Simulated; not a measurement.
# Match the bands to the compounds

SiSe₂ and SnSe₂ in single layers of one structure, both from a PBE calculation with spin–orbit coupling by the program. They differ in one element alone, Si and Sn, which stand in one column of the periodic table. Each panel has its zero at its own valence-band top.

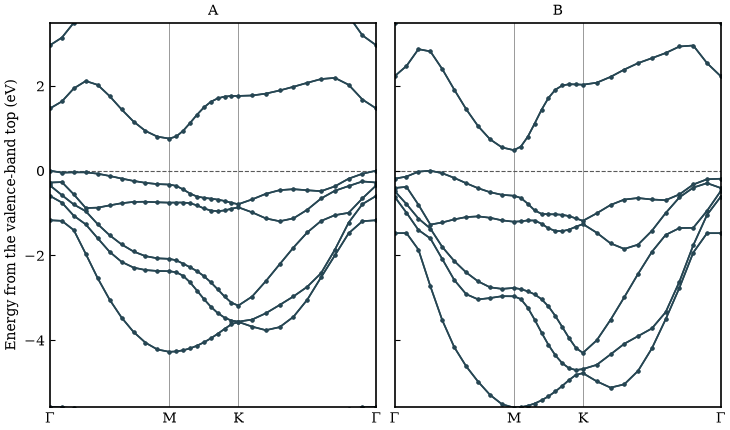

**Which panel shows which compound? The gap rises down the column in these runs.**

A is SnSe₂ and B is SiSe₂.

| compound | a (Å) | gap on the path (eV) | kind | valence top | conduction bottom |
| --- | --- | --- | --- | --- | --- |
| SiSe₂ | 3.51 | 0.48 | indirect | between Γ and M (about 30 % of the way from Γ) | M |
| SnSe₂ | 3.87 | 0.76 | indirect | Γ | M |

Both gaps are indirect on this path. Spin–orbit coupling is included.

Wall times of the underlying runs (SCF and bands, PBE, spin-orbit, 3 atoms, k-mesh 9×9×1, cutoff 420 eV), all on 4 threads of Arm Neoverse V1, shared host:

| formula | wall time |
| --- | --- |
| SiSe2 | 33 s |
| SnSe2 | 43 s |
